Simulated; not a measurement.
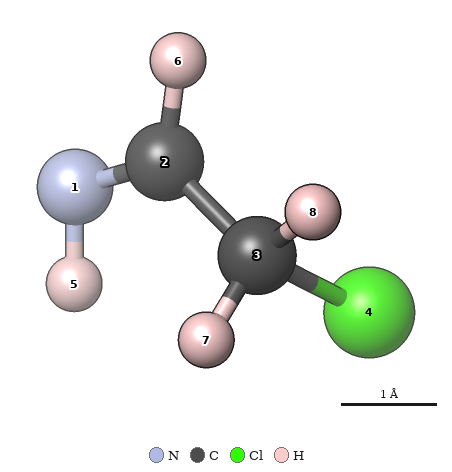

*The input geometry (ball-and-stick view, seen at a tilt; atoms are numbered from 1 in the order of the input).*

Bond lengths as drawn: C–C 1.52 Å, C–Cl 1.81 Å, C–H 1.11 Å, C–N 1.28 Å and H–N 1.04 Å.

## Phonon calculation of C$_{2}$H$_{4}$ClN

The run: phonon calculation of C$_{2}$H$_{4}$ClN, SMILES N=CCCl. Method and program: RKS PBE-D4/def2-SVP.

It belongs to a series of runs on one base structure; here: vibrations at the highest image of the band. Figures and captions count atoms from 1; the log counts them from 0 in places.

**Log**
```
Engine: dft, x86_64-unknown-linux-gnu
Functional definition: PBE
  parameter kappa = 0.804
  parameter beta = 0.06672455060314922
  exchange = pbe_x(kappa = kappa, mu = beta*pi^2/3)
  correlation = pbe_c(beta = beta)
915 factors; their error is unknown
mean field evaluation 1: about -16127.5173 eV, gradient 5.4e1 eV
mean field evaluation 2: about -16112.2928 eV, gradient 9.1e1 eV
mean field evaluation 4: about -16134.4482 eV, gradient 1.1e1 eV
mean field evaluation 8: about -16134.7057 eV, gradient 1.7e-1 eV
mean field evaluation 16: about -16134.6514 eV, gradient 1.5e-4 eV
mean field -16134.65137232 eV, -592.9375014732 hartree, gradient 3.1e-5 eV, S^2 0.000000; 0 other end points of the search recorded, 0 dependent functions left out
the calculation of the forces begins
reference -16134.65140021 eV, -592.9375024982 hartree; 20, 20 occupied and 60, 60 virtual orbitals, 915 factors
these checks for a lower state are left out or cut short: stability, starts, cluster_reference, orbital_swaps, neighbouring_geometries, increment
915 factors; their error is unknown
mean field -16134.65113574 eV, -592.9374927792 hartree, gradient 2.8e-6 eV, S^2 0.000000; 0 other end points of the search recorded, 0 dependent functions left out
[... from here on the field's lines of each further geometry are left out, up to the last ...]
the calculation of the forces begins
reference -16134.65138301 eV, -592.9375018662 hartree; 20, 20 occupied and 60, 60 virtual orbitals, 915 factors
these checks for a lower state are left out or cut short: stability, starts, cluster_reference, orbital_swaps, neighbouring_geometries, increment
915 factors; their error is unknown
mean field evaluation 320: about -16134.7057 eV, gradient 2.7e-1 eV
mean field -16134.65133791 eV, -592.9375002088 hartree, gradient 1.9e-6 eV, S^2 0.000000; 0 other end points of the search recorded, 0 dependent functions left out
the calculation of the forces begins
reference -16134.65136580 eV, -592.9375012338 hartree; 20, 20 occupied and 60, 60 virtual orbitals, 915 factors
WARN: phonons: modes at or below zero, which the zero-point energy, F, S and C_V leave out: 1, the lowest at -142.37 cm⁻¹. A minimum has none, and a first-order saddle one
Total energy: -16134.79479224 eV, -592.9427720581 hartree
Atom 0 at    -0.795016     1.493217    -0.006505 Å, force    -0.002581     0.017060     0.011128 eV/Å
Atom 1 at     0.217909     0.746565     0.210494 Å, force    -0.000848    -0.032260    -0.008721 eV/Å
Atom 2 at     0.276015    -0.765490     0.084450 Å, force    -0.001716     0.024555    -0.000378 eV/Å
Atom 3 at     0.217225    -1.270554    -1.653509 Å, force     0.002499    -0.000298     0.004328 eV/Å
Atom 4 at    -1.605190     0.913288    -0.304649 Å, force     0.002623    -0.006443    -0.002860 eV/Å
Atom 5 at     1.167124     1.241776     0.514150 Å, force     0.000582     0.002588    -0.004304 eV/Å
Atom 6 at    -0.593611    -1.236312     0.585728 Å, force    -0.000501    -0.002362    -0.002279 eV/Å
Atom 7 at     1.207643    -1.179492     0.514042 Å, force    -0.000058    -0.002839     0.003086 eV/Å
Dipole moment:     0.061890    -0.313567     0.283374 e Å
Vibrations: -142.37 234.52 476.96 639.47 820.56 874.55 967.94 1090.51 1104.55 1207.61 1236.77 1363.29 1405.01 1691.38 3004.58 3007.05 3083.51 3303.37 cm⁻¹, zero-point energy 1.581519 eV
```

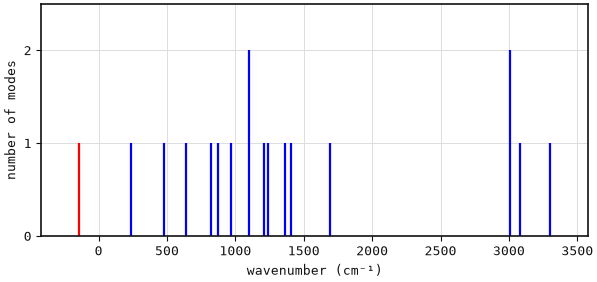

*Harmonic vibrational wavenumbers from the force constants; neighbouring modes closer than 16 cm⁻¹ are counted in one stick, and imaginary ones are drawn at negative wavenumbers.*

18 modes from 142i to 3303 cm⁻¹, 1 imaginary beyond 8i (142i cm⁻¹): a first-order saddle point, if the geometry is stationary.

This output came from the following input.

**Input file**
```yaml
crystal:
  periodic: [false, false, false]
  atoms:
    - { symbol: "N", position_ang: [-0.795016, 1.493217, -0.006505] }
    - { symbol: C, position_ang: [0.217909, 0.746565, 0.210494] }
    - { symbol: C, position_ang: [0.276015, -0.76549, 0.08445] }
    - { symbol: Cl, position_ang: [0.217225, -1.270554, -1.653509] }
    - { symbol: H, position_ang: [-1.60519, 0.913288, -0.304649] }
    - { symbol: H, position_ang: [1.167124, 1.241776, 0.51415] }
    - { symbol: H, position_ang: [-0.593611, -1.236312, 0.585728] }
    - { symbol: H, position_ang: [1.207643, -1.179492, 0.514042] }
basis:
  gaussian: { orbitals: def2-SVP }
hamiltonian:
  xc: pbe
  dispersion: d4
phonons: {}
```

Launch command:
```bash
dft run input.yaml --threads 1 --pin off --max-ram 2048MiB --backend cpu --events-out ev --progress --plain --runs-dir out
```

**Key numbers**

- outcome: converged
- total energy: −16134.7948 eV
- mean-field energy: −16134.6514 eV
- largest force (length of the vector): 0.033 eV/Å
- hardware: 1 thread of Intel Xeon @ 2.70GHz, 189 GiB of memory available, shared host
- wall time: 75 s
- peak memory: 0.12 GiB
